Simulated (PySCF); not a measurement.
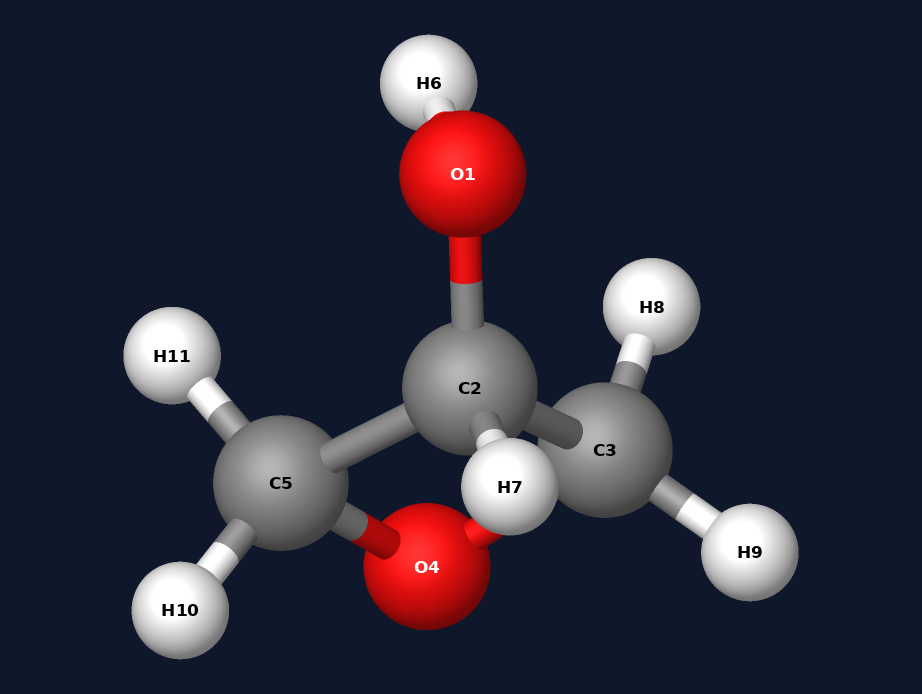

Every bond is drawn as one stick. The geometry was computed by an optimisation with PBE0-D3(BJ)/def2-SVP. No frequency run is at hand to confirm it as a minimum. Computed with PBE0/pcSseg-1 in acetonitrile (IEF-PCM) (PySCF 2.14.0).

List the Mayer bond orders of O1–C2, O1–H6, C2–C3, C2–H7, C3–O4, C3–H9, C3–H8 (one bond of each equivalent set).

```
 bond  Mayer order  length (Å)
O1–C2         0.98       1.384
O1–H6         0.94       0.964
C2–C3         1.00       1.538
C2–H7         0.93       1.100
C3–O4         0.92       1.423
C3–H9         0.95       1.103
C3–H8         0.93       1.109
```

Time and hardware: the PBE0/pcSseg-1 NMR shielding run behind this (11 atoms in its input) needed 24 s of wall time on one thread (processor not recorded).
